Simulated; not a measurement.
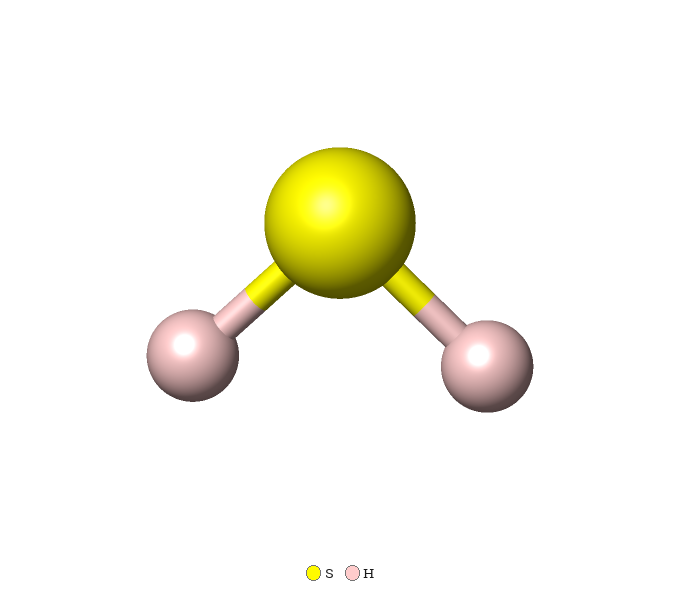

Figure made from data computed with an electronic-structure code.

Every bond is drawn as one stick, whatever its order.

Question: What is the molecular formula?

Answer: H2S, 3 atoms: 2 hydrogen and 1 sulfur.

Question: How many bonds of each kind are drawn?

Answer: 2 S–H. Sticks follow a distance rule.

Question: What is the point group of this geometry?

Answer: C2v.

Run time: the PBE0-D4/def2-TZVP relaxation behind this (3 atoms in its input) took 1.3 s on 2 threads of AMD EPYC 7R43. The host was shared with other jobs. The program was a development build.
